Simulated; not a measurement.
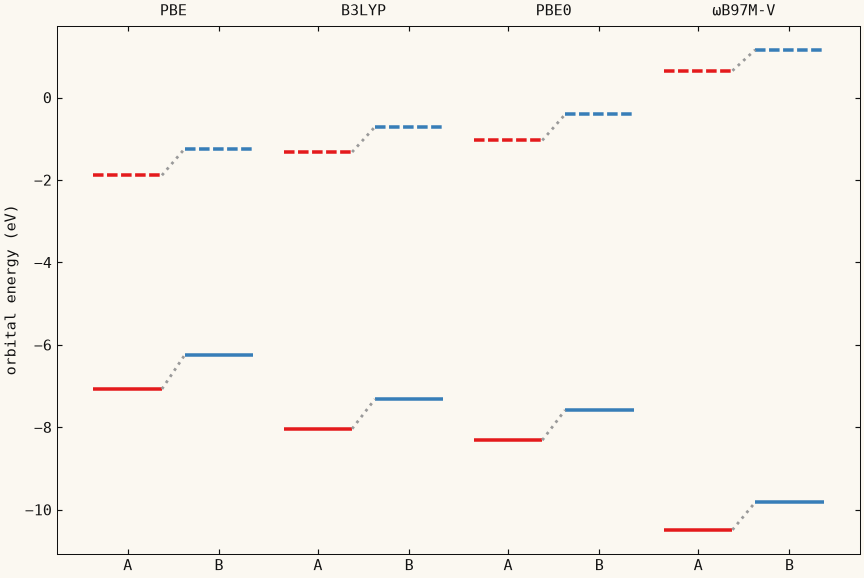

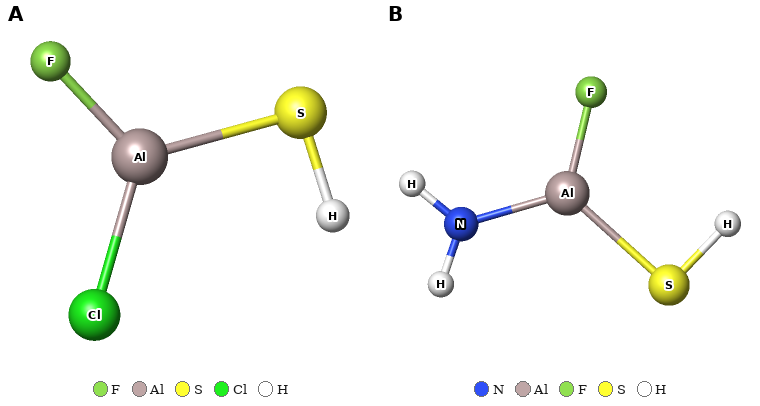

One change: A, AlHSClF (SMILES [F][Al]([SH])[Cl]), becomes B, AlNH₃SF (SMILES [NH2][Al]([F])[SH]). Cl on Al is replaced by NH₂. HOMO (solid) and LUMO (dashed) computed in def2-TZVPP at PBE0-D4/def2-TZVP geometries, both minima by their frequencies, gas phase. Empty levels above zero depend strongly on the basis.

Q: What does the change do to HOMO and LUMO?

A: PBE: the HOMO rises by 0.83 eV, the LUMO rises by 0.65 eV, and the separation goes from 5.19 to 5.01 eV. B3LYP: the HOMO rises by 0.72 eV, the LUMO rises by 0.61 eV, and the separation goes from 6.71 to 6.61 eV. PBE0: the HOMO rises by 0.73 eV, the LUMO rises by 0.63 eV, and the separation goes from 7.27 to 7.17 eV. ωB97M-V: the HOMO rises by 0.67 eV, the LUMO rises by 0.51 eV, and the separation goes from 11.14 to 10.98 eV.

Q: Do the functionals agree on the effect?

A: They agree on the direction for both levels; the HOMO shift lies between 0.67 and 0.83 eV and the LUMO shift between 0.51 and 0.65 eV, while the separations themselves differ by up to 6.0 eV between functionals.
